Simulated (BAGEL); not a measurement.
**NO+ (nitrosonium): Slater exchange/def2-SVP (density fitting with tzvpp-jkfit)**

What is the energy change on altering one bond length of NO+ (nitrosonium) at Slater exchange/def2-SVP (density fitting with tzvpp-jkfit)? 

Program for the calculation: BAGEL 1.2.2.

6 further runs of the same task are left out: 6 set aside as unsound or not needed.

### Step 1. The molecule

The species is NO+ (2 atoms), meant as a singlet with charge +1. As SMILES, `N#[O+]`. Geometry: the measured bond length.

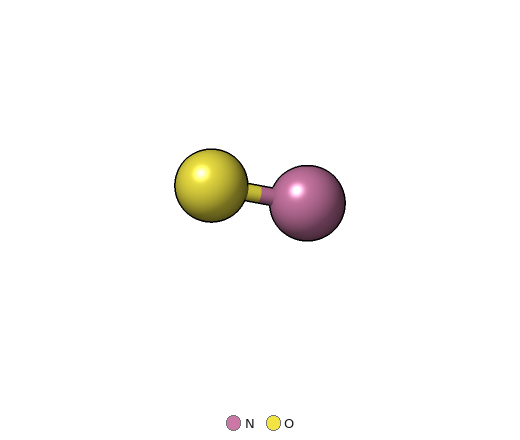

Viewed from a chosen angle; nitrogen pink, oxygen yellow.

### Step 2. A single-point energy at Slater exchange/def2-SVP (density fitting with tzvpp-jkfit)

job.json

```json
{ "bagel" : [

{
  "title" : "molecule",
  "basis" : "svp",
  "df_basis" : "tzvpp-jkfit",
  "angstrom" : "true",
  "geometry" : [
    { "atom" : "N", "xyz" : [    0.000000,    0.000000,    0.000000 ] },
    { "atom" : "O", "xyz" : [    0.000000,    0.000000,    1.063220 ] }
  ]
},
{ "title" : "ks", "xc_func" : "slater", "charge" : 1, "diis_start" : 8, "dma" : 3 },
{ "title" : "print", "file" : "orbitals.molden", "orbitals" : "true" }

]}
```

Command:

```bash
$ BAGEL_NUM_THREADS=1 BAGEL job.json > job.out
```

Standard output:

```text
* using 1 threads per process

  ===============================================================
  ===============================================================

  *** Geometry ***

  { "atom" : "N", "xyz" : [      0.000000,      0.000000,      0.000000 ] },
  { "atom" : "O", "xyz" : [      0.000000,      0.000000,      2.009195 ] },

  Number of auxiliary basis functions:      154

  Since a DF basis is specified, we compute 2- and 3-index integrals:
    o Being stored without compression. Storage requirement is 0.001 GB

  Number of basis functions:       28
  Number of electrons      :       15

    * METHOD: MOLECULE                             0.03

  *** Kohn-Sham DFT ***

    * Removing 2041 points whose weight is below 1.00e-10
    * Grid points: 27771

  === Nuclear Repulsion ===
    27.8718645224

       - DIIS with orbital gradients will be used.

  === KS iteration (slater / svp) ===
      0       -116.32111971          0.23404990           0.01
      1       -112.37519859          0.41279796           0.01
      2       -115.17304969          0.28133421           0.01
      3       -111.66047831          0.34163134           0.01
      4       -114.82252798          0.29147293           0.01
      5       -111.66360927          0.33940589           0.01
      6       -114.81808437          0.29169456           0.01
      7       -111.66408892          0.33936670           0.01
      8       -114.81803225          0.29169881           0.01
      9       -111.66410215          0.33936597           0.01
     10       -127.28450039          0.07037339           0.01
     11       -127.40402162          0.04472811           0.01
     12       -127.33386758          0.06157926           0.01
     13       -127.48147707          0.00692436           0.01
     14       -127.48359059          0.00203202           0.01
     15       -127.48377337          0.00007586           0.01
     16       -127.48377363          0.00000281           0.01
     17       -127.48377363          0.00000026           0.01
     18       -127.48377363          0.00000001           0.01
    * SCF iteration converged.

    * Permanent dipole moment:
           (    0.000000,    -0.000000,     0.124392) a.u.

    * METHOD: KS                                   0.24

    * METHOD: PRINT                                0.00

  ===============================================================
```

Run time: 0.56 s. Hardware: 1 thread of Intel Xeon Platinum 8259CL at 2.50GHz (Skylake/Cascade Lake), shared host.

### Step 3. The distorted shape, same level

input.json

```json
{ "bagel" : [

{
  "title" : "molecule",
  "basis" : "svp",
  "df_basis" : "tzvpp-jkfit",
  "angstrom" : "true",
  "geometry" : [
    { "atom" : "N", "xyz" : [       0.000000,       0.000000,       0.106320 ] },
    { "atom" : "O", "xyz" : [       0.000000,       0.000000,       1.063220 ] }
  ]
},

{ "title" : "ks", "xc_func" : "slater", "charge" : 1, "diis_start" : 8, "dma" : 3 },

{ "title" : "print", "file" : "orbitals.molden", "orbitals" : "true" }

]}
```

Command:

```bash
$ BAGEL_NUM_THREADS=1 BAGEL input.json > input.out
```

Standard output:

```text
* using 1 threads per process

  ===============================================================
  ===============================================================

  *** Geometry ***

  { "atom" : "N", "xyz" : [      0.000000,      0.000000,      0.200916 ] },
  { "atom" : "O", "xyz" : [      0.000000,      0.000000,      2.009195 ] },

  Number of auxiliary basis functions:      154

  Since a DF basis is specified, we compute 2- and 3-index integrals:
    o Being stored without compression. Storage requirement is 0.001 GB

  Number of basis functions:       28
  Number of electrons      :       15

    * METHOD: MOLECULE                             0.03

  *** Kohn-Sham DFT ***

    * Removing 2171 points whose weight is below 1.00e-10
    * Grid points: 27641

  === Nuclear Repulsion ===
    30.9686736310

       - DIIS with orbital gradients will be used.

  === KS iteration (slater / svp) ===
      0       -115.37493265          0.25405963           0.01
      1       -113.02057989          0.43979259           0.01
      2       -115.90013535          0.29414749           0.01
      3       -112.66842534          0.36757181           0.01
      4       -115.45362025          0.31031963           0.01
      5       -112.67118404          0.36352083           0.01
      6       -115.44478466          0.31082048           0.01
      7       -112.67220992          0.36341187           0.01
      8       -115.44463902          0.31083431           0.01
      9       -112.67225410          0.36340883           0.01
     10       -127.26547078          0.06691683           0.01
     11       -127.39069260          0.02915032           0.01
     12       -127.38594676          0.03135763           0.01
     13       -127.40126321          0.02415438           0.01
     14       -127.42261455          0.00460904           0.01
     15       -127.42378038          0.00006927           0.01
     16       -127.42378080          0.00000719           0.01
     17       -127.42378081          0.00000047           0.01
     18       -127.42378081          0.00000003           0.01
     19       -127.42378081          0.00000000           0.01
    * SCF iteration converged.

    * Permanent dipole moment:
           (   -0.000000,     0.000000,     0.037113) a.u.

    * METHOD: KS                                   0.26

    * METHOD: PRINT                                0.00

  ===============================================================
```

Wall time 0.54 s (1 thread of Intel Xeon Platinum 8259CL at 2.50GHz (Skylake/Cascade Lake), shared host).

### Step 4. Results

Level: Slater exchange/def2-SVP (density fitting with tzvpp-jkfit).

```
                                                         quantity          value
                                        first shape: total energy  -127.48377 Eh
                                         first shape: HOMO energy      -21.68 eV
                                         first shape: LUMO energy      -13.50 eV
                                       first shape: HOMO–LUMO gap        8.18 eV
                                    distorted shape: total energy  -127.42378 Eh
                                     distorted shape: HOMO energy      -21.72 eV
                                     distorted shape: LUMO energy      -12.01 eV
                                   distorted shape: HOMO–LUMO gap        9.71 eV
energy change with the N1–O2 bond shortened from 1.063 to 0.957 Å       1.632 eV
```

In words: With the N1–O2 bond shortened from 1.063 to 0.957 Å the energy rises by 1.63 eV (38 kcal/mol). The first shape isn't relaxed at this level, so the change isn't measured from a minimum.
